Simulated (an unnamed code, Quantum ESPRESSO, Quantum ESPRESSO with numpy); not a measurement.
# Quantum ESPRESSO and the unnamed code on the carriers of TiO2 (invented, CdI2 type), part 3 of 4

Aim: do two plane-wave programs agree on the gap, masses and deformation potentials of TiO2 (invented, CdI2 type)?

Quantum ESPRESSO 7.5 and the unnamed code; DFT PBE, scalar-relativistic, plane waves, GBRV ultrasoft pseudopotentials (the session's first sound run).

So far, gap (eV): step 4 (effective masses, Quantum ESPRESSO) 2.64.

**5. Transport from the interpolated bands, Quantum ESPRESSO**

The bands are interpolated by star functions and summed on a fine mesh. With rigid bands and one relaxation time τ, the Seebeck coefficient is free of τ and the conductivities scale with it.

This step: DFT PBE, scalar-relativistic, plane waves, GBRV ultrasoft pseudopotentials (Quantum ESPRESSO with numpy post-processing).

Numbers from this step:

- hole density-of-states mass at 300 K: 9.75 m_e, all valleys
- electron density-of-states mass at 300 K: 6.7 m_e, all valleys; rough where light
- gap used: 2.639 eV

Mean of the diagonal. Seebeck coefficient against n-type doping:

| n-type doping (cm^-3) | 300 K (μV/K) | 600 K (μV/K) | 900 K (μV/K) |
| --- | --- | --- | --- |
| 1.0e17 | -908 | -1018 | -1067 |
| 1.0e18 | -710 | -819 | -869 |
| 3.0e18 | -616 | -725 | -774 |
| 1.0e19 | -512 | -621 | -670 |
| 3.0e19 | -418 | -526 | -576 |
| 1.0e20 | -316 | -423 | -472 |
| 3.0e20 | -227 | -330 | -379 |
| 1.0e21 | -140 | -232 | -278 |

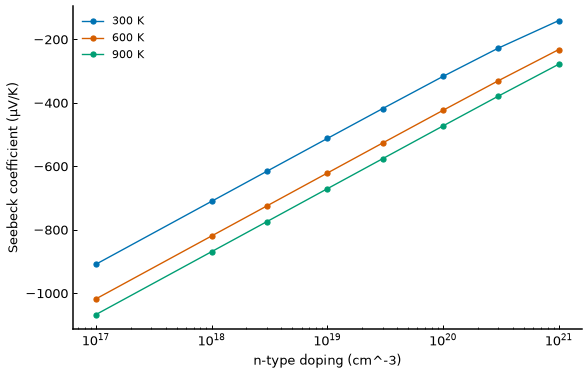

Seebeck coefficient, plotted against n-type doping.

Mean of the diagonal. The Seebeck coefficient by p-type doping:

| p-type doping (cm^-3) | 300 K (μV/K) | 600 K (μV/K) | 900 K (μV/K) |
| --- | --- | --- | --- |
| 1.0e17 | 979 | 1046 | 1076 |
| 1.0e18 | 781 | 848 | 877 |
| 3.0e18 | 686 | 753 | 782 |
| 1.0e19 | 582 | 650 | 679 |
| 3.0e19 | 488 | 555 | 584 |
| 1.0e20 | 385 | 451 | 480 |
| 3.0e20 | 292 | 357 | 386 |
| 1.0e21 | 194 | 254 | 281 |

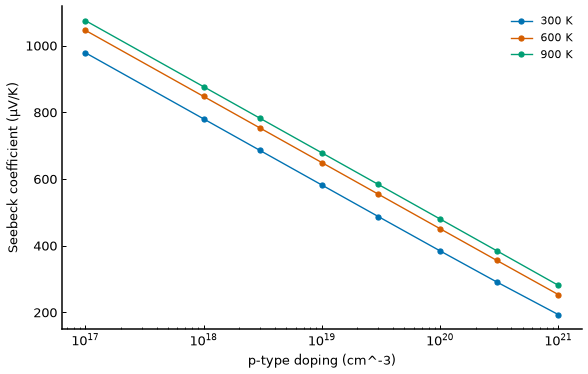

Seebeck coefficient against p-type doping.

Settings: bands on 18×18×8 points, 1506 star functions (5 a point), sums on 96×96×48; no shift of the gap.

**6. Deformation potentials, Quantum ESPRESSO**

Levels of different cells share no zero. Differences between bands need none; single edges are taken against the potential at the nuclei and a deep semicore band.

Numbers from this step:

```
modulus for uniform scaling (Voigt)     : 81.9 GPa
conduction volume potential             : 0.487 eV, from the deepest semicore band
valence volume potential                : 2.909 eV, from the deepest semicore band
longitudinal constants                  : 296, 296, 2.2 GPa, along x, y and z of the run's Cartesian frame, ions relaxed
effective acoustic potentials           : 1.53, 3.25 eV, electrons and holes, as the scattering model takes them: the volume part, with a shear part where a uniaxial potential or b and d were obtained; below cubic symmetry the r.m.s. over the strain directions that were run, each counted once
bulk modulus                            : 2.2 GPa
volume deformation potential of the gap : -2.422 eV, dE_gap/dlnV
```

Central differences at +-0.01; hydro per unit volume strain; mean over a degenerate set; potential at the nuclei: smooth potential under a Gaussian of 0.2 Å, mean over atoms; neither reference gives absolute potentials. Deformation, by row:

| strain | band | point | kx (Å⁻¹) | ky (Å⁻¹) | kz (Å⁻¹) | dE/d(strain), from the electrostatic potential at the nuclei (eV) | the same from the deepest semicore band (eV) | lowest branch less the mean (eV) | highest branch less the mean (eV) |
| --- | --- | --- | --- | --- | --- | --- | --- | --- | --- |
| hydro | conduction | A | 0 | 0 | -0.572 | -1.018 | 0.487 | 0 | 0 |
| hydro | conduction | K | -1.401 | 0 | 0 | -2.608 | -1.103 | - | - |
| hydro | conduction | L | -1.05 | 0.606 | -0.572 | 0.682 | 2.188 | - | - |
| hydro | valence | Γ-K 0.41 | -0.58 | 0 | 0 | 1.404 | 2.909 | - | - |
| xx | conduction | A | 0 | 0 | -0.572 | -1.525 | 0.728 | -2.045 | 2.045 |
| xx | conduction | K | -1.401 | 0 | 0 | -3.997 | -1.744 | - | - |
| xx | conduction | L | -1.05 | 0.606 | -0.572 | 1.297 | 3.55 | - | - |
| xx | conduction | L | 0 | -1.213 | -0.572 | 0.479 | 2.732 | - | - |
| xx | valence | Γ-K 0.41 | -0.58 | 0 | 0 | 2.203 | 4.456 | - | - |
| xx | valence | Γ-K 0.41 | -0.29 | -0.502 | 0 | 2.387 | 4.64 | - | - |
| zz | conduction | A | 0 | 0 | -0.572 | 0.02 | 0.021 | 0 | 0 |
| zz | conduction | K | -1.401 | 0 | 0 | 0.176 | 0.177 | - | - |
| zz | conduction | L | -1.05 | 0.606 | -0.572 | 0.033 | 0.034 | - | - |
| zz | valence | Γ-K 0.41 | -0.58 | 0 | 0 | -0.433 | -0.432 | - | - |

One per cent more volume, by uniform scaling, moves the gap of 2.64 eV by -24 meV.

**7. Zone-centre phonons and dielectric response, Quantum ESPRESSO**

Polar scattering is set by the two dielectric constants and the longitudinal optical modes, which linear response at the zone centre gives.

This step: DFT PBE, scalar-relativistic, plane waves, GBRV ultrasoft pseudopotentials (Quantum ESPRESSO 7.5).

The input, ph.in:

```
phonons
&INPUTPH
  prefix = 'x'
  outdir = './tmp'
  fildyn = 'g.dyn'
  tr2_ph = 1.0d-16
  epsil  = .true.
/
0.000000000 0.000000000 0.000000000
```

The input, scf.in:

```
&CONTROL
  calculation = 'scf'
  prefix      = 'x'
  outdir      = './tmp'
  pseudo_dir  = './pseudo'
  tprnfor     = .true.
  tstress     = .true.
/
&SYSTEM
  ibrav       = 0
  nat         = 3
  ntyp        = 2
  ecutwfc     = 45.0
  ecutrho     = 270.0
  occupations = 'fixed'
  nbnd        = 14
/
&ELECTRONS
  conv_thr         = 1.0d-12
  mixing_beta      = 0.7
  electron_maxstep = 100
/
ATOMIC_SPECIES
 Ti     47.8670  Ti.upf
 O      15.9990  O.upf
CELL_PARAMETERS angstrom
     2.990746826    0.000000000    0.000000000
    -1.495373413    2.590062728    0.000000000
     0.000000000    0.000000000    5.496740465
ATOMIC_POSITIONS crystal
 Ti     0.000000000   0.000000000   0.000000000
 O      0.333333333   0.666666667   0.175730011
 O      0.666666667   0.333333333   0.824269989
K_POINTS automatic
 9 9 6 0 0 0
```

On the command line:

```bash
> OMP_NUM_THREADS=1 mpirun -n 4 ph.x -nk 4 -in ph.in > ph.out
```

The program printed:

```text
[banner, memory and clock lines left out]
Program PHONON v.7.5

     ./tmp/x.save/

     IMPORTANT: XC functional enforced from input :
     Exchange-correlation= PBE
                           (   1   4   3   4   0   0   0)
     Any further DFT definition will be discarded
     Please, verify this is what you really want

     G-vector sticks info

     Check: negative core charge=   -0.000005

     negative rho (up, down):  1.184E-03 0.000E+00
     Reading collected, re-writing distributed wavefunctions in ./tmp/

     Number and degeneracy of irreps per q-point
       N         xq(1)         xq(2)         xq(3)   N irreps
       1   0.000000000   0.000000000   0.000000000       6
        1   2   1   1   2   2

     Calculation of q =    0.0000000   0.0000000   0.0000000

     phonons

     bravais-lattice index     =            0
     lattice parameter (alat)  =       5.6517  a.u.
     unit-cell volume          =     287.3371 (a.u.)^3
     number of atoms/cell      =            3
     number of atomic types    =            2
     kinetic-energy cut-off    =      45.0000  Ry
     charge density cut-off    =     270.0000  Ry
     convergence threshold     =      1.0E-16
     beta                      =       0.7000
     number of iterations used =            4
     Exchange-correlation= PBE
                           (   1   4   3   4   0   0   0)

     celldm(1)=    5.65169  celldm(2)=    0.00000  celldm(3)=    0.00000
     celldm(4)=    0.00000  celldm(5)=    0.00000  celldm(6)=    0.00000

     crystal axes: (cart. coord. in units of alat)
               a(1) = (  1.0000  0.0000  0.0000 )
               a(2) = ( -0.5000  0.8660  0.0000 )
               a(3) = (  0.0000  0.0000  1.8379 )

     reciprocal axes: (cart. coord. in units 2 pi/alat)
               b(1) = (  1.0000  0.5774 -0.0000 )
               b(2) = (  0.0000  1.1547  0.0000 )
               b(3) = (  0.0000 -0.0000  0.5441 )

     Atoms inside the unit cell:

     Cartesian axes

     site n.  atom      mass           positions (alat units)
        1  Ti     47.8670   tau(    1) = (    0.00000    0.00000    0.00000  )
        2  O      15.9990   tau(    2) = (   -0.00000    0.57735    0.32298  )
        3  O      15.9990   tau(    3) = (    0.50000    0.28868    1.51494  )

     Computing dynamical matrix for
                    q = (   0.0000000   0.0000000   0.0000000 )

     13 Sym.Ops. (with q -> -q+G )

     G cutoff =  218.4545  (  21445 G-vectors)     FFT grid: ( 30, 30, 60)
     G cutoff =  145.6364  (  11721 G-vectors)  smooth grid: ( 25, 25, 45)
     number of k points=    62
                       cart. coord. in units 2pi/alat
        k(    1) = (   0.0000000   0.0000000   0.0000000), wk =   0.0041152
        k(    2) = (   0.0000000   0.0000000   0.0906824), wk =   0.0082305
        k(    3) = (   0.0000000   0.0000000   0.1813649), wk =   0.0082305
        k(    4) = (   0.0000000   0.0000000  -0.2720473), wk =   0.0041152
        k(    5) = (   0.0000000   0.1283001   0.0000000), wk =   0.0246914
        k(    6) = (   0.0000000   0.1283001   0.0906824), wk =   0.0246914
        k(    7) = (   0.0000000   0.1283001   0.1813649), wk =   0.0246914
        k(    8) = (   0.0000000   0.1283001  -0.2720473), wk =   0.0246914
        k(    9) = (   0.0000000   0.2566001   0.0000000), wk =   0.0246914
        k(   10) = (   0.0000000   0.2566001   0.0906824), wk =   0.0246914
        k(   11) = (   0.0000000   0.2566001   0.1813649), wk =   0.0246914
        k(   12) = (   0.0000000   0.2566001  -0.2720473), wk =   0.0246914
        k(   13) = (   0.0000000   0.3849002   0.0000000), wk =   0.0246914
        k(   14) = (   0.0000000   0.3849002   0.0906824), wk =   0.0246914
        k(   15) = (   0.0000000   0.3849002   0.1813649), wk =   0.0246914
        k(   16) = (   0.0000000   0.3849002  -0.2720473), wk =   0.0246914
[...]
k(   55) = (   0.0000000   0.5132002  -0.0906824), wk =   0.0246914
        k(   56) = (   0.0000000   0.5132002  -0.1813649), wk =   0.0246914
        k(   57) = (  -0.1111111   0.3207501  -0.0906824), wk =   0.0493827
        k(   58) = (  -0.1111111   0.3207501  -0.1813649), wk =   0.0493827
        k(   59) = (  -0.1111111   0.4490502  -0.0906824), wk =   0.0493827
        k(   60) = (  -0.1111111   0.4490502  -0.1813649), wk =   0.0493827
        k(   61) = (  -0.2222222   0.5132002  -0.0906824), wk =   0.0493827
        k(   62) = (  -0.2222222   0.5132002  -0.1813649), wk =   0.0493827

     PseudoPot. # 1 for Ti read from file:
     ./pseudo/Ti.upf
     Pseudo is Ultrasoft + core correction, Zval = 12.0
     Using radial grid of  851 points,  6 beta functions with:
                l(1) =   0
                l(2) =   0
                l(3) =   1
                l(4) =   1
                l(5) =   2
                l(6) =   2
     Q(r) pseudized with  6 coefficients,  rinner =    1.000   1.000   1.000
                                                       1.000   1.000

     PseudoPot. # 2 for O  read from file:
     ./pseudo/O.upf
     Pseudo is Ultrasoft + core correction, Zval =  6.0
     Using radial grid of  737 points,  5 beta functions with:
                l(1) =   0
                l(2) =   0
                l(3) =   1
                l(4) =   1
                l(5) =   2
     Q(r) pseudized with  8 coefficients,  rinner =    0.900   0.900   0.900
                                                       0.900   0.900

     Mode symmetry, D_3d (-3m)  point group:

     Electric field:
     Dielectric constant
     Born effective charges as d Force / d E

     Atomic displacements:
     There are    6 irreducible representations

     Representation     1      1 modes -  To be done

     Representation     2      2 modes -  To be done

     Representation     3      1 modes -  To be done

     Representation     4      1 modes -  To be done

     Representation     5      2 modes -  To be done

     Representation     6      2 modes -  To be done

     Alpha used in Ewald sum =   2.6000

     negative rho (up, down):  1.184E-03 0.000E+00

     Electric Fields Calculation

      thresh= 1.000E-02 alpha_mix =  0.700 |ddv_scf|^2 =  8.469E-06

      thresh= 2.910E-04 alpha_mix =  0.700 |ddv_scf|^2 =  4.934E-05

      thresh= 7.024E-04 alpha_mix =  0.700 |ddv_scf|^2 =  5.374E-07

      thresh= 7.330E-05 alpha_mix =  0.700 |ddv_scf|^2 =  4.691E-08

      thresh= 2.166E-05 alpha_mix =  0.700 |ddv_scf|^2 =  2.411E-10

      thresh= 1.553E-06 alpha_mix =  0.700 |ddv_scf|^2 =  2.745E-13

      thresh= 5.239E-08 alpha_mix =  0.700 |ddv_scf|^2 =  4.832E-14

      thresh= 2.198E-08 alpha_mix =  0.700 |ddv_scf|^2 =  4.648E-15

      thresh= 6.818E-09 alpha_mix =  0.700 |ddv_scf|^2 =  4.465E-16

      thresh= 2.113E-09 alpha_mix =  0.700 |ddv_scf|^2 =  9.494E-17

     End of electric fields calculation

          Dielectric constant in cartesian axis

          (       6.187213567       0.000000000       0.000000000 )
          (       0.000000000       6.187213565      -0.000000000 )
          (       0.000000000       0.000000000       2.217443085 )

          Effective charges (d Force / dE) in cartesian axis without acoustic sum rule applied (asr)

           atom    1  Ti    Mean Z*:        5.20822
      Ex  (        7.04135       -0.00000        0.00000 )
      Ey  (       -0.00000        7.04135       -0.00000 )
      Ez  (        0.00000        0.00000        1.54198 )
           atom    2  O     Mean Z*:       -2.60608
      Ex  (       -3.52285       -0.00000       -0.00000 )
      Ey  (       -0.00000       -3.52285       -0.00000 )
      Ez  (        0.00000       -0.00000       -0.77253 )
           atom    3  O     Mean Z*:       -2.60608
      Ex  (       -3.52285       -0.00000       -0.00000 )
      Ey  (       -0.00000       -3.52285       -0.00000 )
      Ez  (        0.00000        0.00000       -0.77253 )

          Effective charges Sum: Mean:       -0.00393
             -0.00436       -0.00000        0.00000
             -0.00000       -0.00436        0.00000
             -0.00000       -0.00000       -0.00309

          Effective charges (d Force / dE) in cartesian axis with asr applied:
           atom    1  Ti    Mean Z*:        5.20953
      E*x (        7.04280        0.00000        0.00000 )
      E*y (        0.00000        7.04280        0.00000 )
      E*z (       -0.00000        0.00000        1.54300 )
           atom    2  O     Mean Z*:       -2.60477
      E*x (       -3.52140       -0.00000       -0.00000 )
      E*y (        0.00000       -3.52140       -0.00000 )
      E*z (        0.00000       -0.00000       -0.77150 )
           atom    3  O     Mean Z*:       -2.60477
      E*x (       -3.52140       -0.00000        0.00000 )
      E*y (        0.00000       -3.52140       -0.00000 )
      E*z (        0.00000        0.00000       -0.77150 )

     Representation #   1 mode #   1

     Self-consistent Calculation

      thresh= 1.000E-02 alpha_mix =  0.700 |ddv_scf|^2 =  6.588E-05

      thresh= 8.117E-04 alpha_mix =  0.700 |ddv_scf|^2 =  1.335E-04

      thresh= 1.156E-03 alpha_mix =  0.700 |ddv_scf|^2 =  2.784E-05

      thresh= 5.276E-04 alpha_mix =  0.700 |ddv_scf|^2 =  1.326E-08

      thresh= 1.151E-05 alpha_mix =  0.700 |ddv_scf|^2 =  7.475E-10

      thresh= 2.734E-06 alpha_mix =  0.700 |ddv_scf|^2 =  1.098E-11

[...]
End of self-consistent calculation

     Convergence has been achieved

     Representation #   2 modes #   2   3

     Self-consistent Calculation

[...]
End of self-consistent calculation

     Convergence has been achieved

     Representation #   3 mode #   4

     Self-consistent Calculation

[...]
End of self-consistent calculation

     Convergence has been achieved

     Representation #   4 mode #   5

     Self-consistent Calculation

[...]
End of self-consistent calculation

     Convergence has been achieved

     Representation #   5 modes #   6   7

     Self-consistent Calculation

[...]
thresh= 1.963E-09 alpha_mix =  0.700 |ddv_scf|^2 =  1.218E-17

     End of self-consistent calculation

     Convergence has been achieved

     Representation #   6 modes #   8   9

     Self-consistent Calculation

      thresh= 1.000E-02 alpha_mix =  0.700 |ddv_scf|^2 =  3.569E-06

      thresh= 1.889E-04 alpha_mix =  0.700 |ddv_scf|^2 =  2.311E-07

      thresh= 4.808E-05 alpha_mix =  0.700 |ddv_scf|^2 =  1.882E-09

      thresh= 4.339E-06 alpha_mix =  0.700 |ddv_scf|^2 =  6.388E-12

      thresh= 2.527E-07 alpha_mix =  0.700 |ddv_scf|^2 =  5.813E-14

      thresh= 2.411E-08 alpha_mix =  0.700 |ddv_scf|^2 =  1.610E-15

      thresh= 4.013E-09 alpha_mix =  0.700 |ddv_scf|^2 =  2.130E-17

     End of self-consistent calculation

     Convergence has been achieved

     Number of q in the star =    1
     List of q in the star:
          1   0.000000000   0.000000000   0.000000000

          Dielectric constant in cartesian axis

          (       6.187213567       0.000000000       0.000000000 )
          (       0.000000000       6.187213565      -0.000000000 )
          (       0.000000000       0.000000000       2.217443085 )

          Effective charges (d Force / dE) in cartesian axis without acoustic sum rule applied (asr)

           atom    1  Ti    Mean Z*:        5.20822
      Ex  (        7.04135       -0.00000        0.00000 )
      Ey  (       -0.00000        7.04135       -0.00000 )
      Ez  (        0.00000        0.00000        1.54198 )
           atom    2  O     Mean Z*:       -2.60608
      Ex  (       -3.52285       -0.00000       -0.00000 )
      Ey  (       -0.00000       -3.52285       -0.00000 )
      Ez  (        0.00000       -0.00000       -0.77253 )
           atom    3  O     Mean Z*:       -2.60608
      Ex  (       -3.52285       -0.00000       -0.00000 )
      Ey  (       -0.00000       -3.52285       -0.00000 )
      Ez  (        0.00000        0.00000       -0.77253 )

          Effective charges Sum: Mean:       -0.00393
             -0.00436       -0.00000        0.00000
             -0.00000       -0.00436        0.00000
             -0.00000       -0.00000       -0.00309

          Effective charges (d Force / dE) in cartesian axis with asr applied:
           atom    1  Ti    Mean Z*:        5.20953
      E*x (        7.04280        0.00000        0.00000 )
      E*y (        0.00000        7.04280        0.00000 )
      E*z (       -0.00000        0.00000        1.54300 )
           atom    2  O     Mean Z*:       -2.60477
      E*x (       -3.52140       -0.00000       -0.00000 )
      E*y (        0.00000       -3.52140       -0.00000 )
      E*z (        0.00000       -0.00000       -0.77150 )
           atom    3  O     Mean Z*:       -2.60477
      E*x (       -3.52140       -0.00000        0.00000 )
      E*y (        0.00000       -3.52140       -0.00000 )
      E*z (        0.00000        0.00000       -0.77150 )

     Diagonalizing the dynamical matrix

     q = (    0.000000000   0.000000000   0.000000000 )

 **************************************************************************
     freq (    1) =       0.033230 [THz] =       1.108422 [cm-1]
     freq (    2) =       0.033230 [THz] =       1.108422 [cm-1]
     freq (    3) =       0.261582 [THz] =       8.725451 [cm-1]
     freq (    4) =       3.439757 [THz] =     114.737959 [cm-1]
     freq (    5) =       3.439757 [THz] =     114.737959 [cm-1]
     freq (    6) =      14.394223 [THz] =     480.139605 [cm-1]
     freq (    7) =      14.394223 [THz] =     480.139605 [cm-1]
     freq (    8) =      16.895315 [THz] =     563.567032 [cm-1]
     freq (    9) =      17.304395 [THz] =     577.212501 [cm-1]
 **************************************************************************

     Mode symmetry, D_3d (-3m)  point group:

     freq (   1-   2) =          1.1  [cm-1]   --> E_u  L_3'       I
     freq (   3-   3) =          8.7  [cm-1]   --> A_2u L_2'       I
     freq (   4-   5) =        114.7  [cm-1]   --> E_u  L_3'       I
     freq (   6-   7) =        480.1  [cm-1]   --> E_g  L_3        R
     freq (   8-   8) =        563.6  [cm-1]   --> A_2u L_2'       I
     freq (   9-   9) =        577.2  [cm-1]   --> A_1g L_1        R
```

ε∞:

```
6.19 0.00 0.00
0.00 6.19 0.00
0.00 0.00 2.22
```

Born charge (rows field, columns displacement), before the sum rule (e), principal values of the symmetric part by kind of site:

| atom | atoms with these values | low | middle | high | mean |
| --- | --- | --- | --- | --- | --- |
| Ti1 | 1 | 1.54 | 7.04 | 7.04 | 5.21 |
| O2 | 2 | -3.52 | -3.52 | -0.77 | -2.61 |

In full for O2:

```
-3.52  0.00  0.00
 0.00 -3.52  0.00
 0.00  0.00 -0.77
```

Normalised displacements of the dynamical-matrix file; no sum rule. Modes at Γ, with each element's share of the kinetic energy:

| mode | frequency (cm⁻¹) | symmetry | Ti % | O % |
| --- | --- | --- | --- | --- |
| 1 | 1.1 | E_u L_3' I | 60 | 40 |
| 2 | 1.1 | E_u L_3' I | 60 | 40 |
| 3 | 8.7 | A_2u L_2' I | 60 | 40 |
| 4 | 114.7 | E_u L_3' I | 40 | 60 |
| 5 | 114.7 | E_u L_3' I | 40 | 60 |
| 6 | 480.1 | E_g L_3 R | 0 | 100 |
| 7 | 480.1 | E_g L_3 R | 0 | 100 |
| 8 | 563.6 | A_2u L_2' I | 40 | 60 |
| 9 | 577.2 | A_1g L_1 R | 0 | 100 |

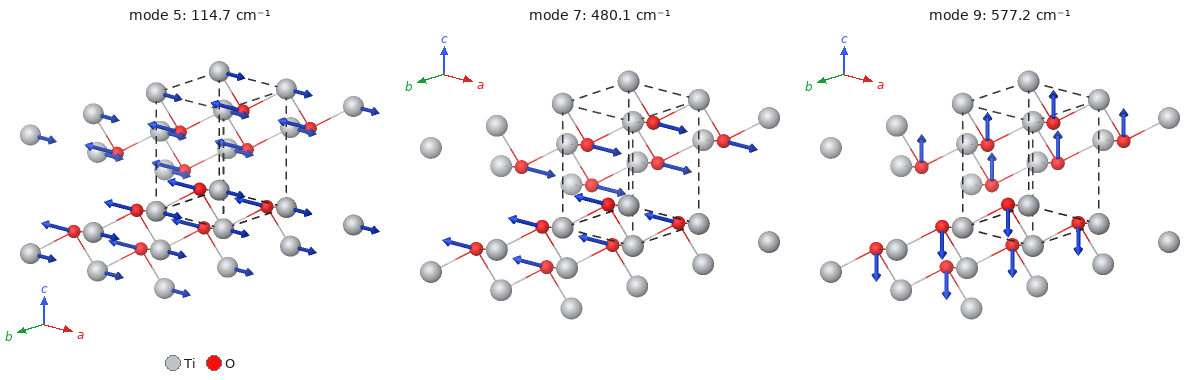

Displacement patterns of modes 5, 7 and 9 at Γ; arrows are exaggerated. Bonds to atoms that aren't drawn are left out. 2×3×1 cells are drawn. Some periodic images of atoms are drawn too.

(Part 3 of 4 ends here.)

[Launcher and loader lines and one remark on files are left out of these logs.]

[Logs are printed without paths, hosts, clocks, repeated set-up lines and the standing remarks that a program may print on its own settings, such as how far it seeks lower states.]

[Hosts, paths, dates, database ids (printed as entryN), source tags and the programs' standing remarks are cut or masked in the printed files.]
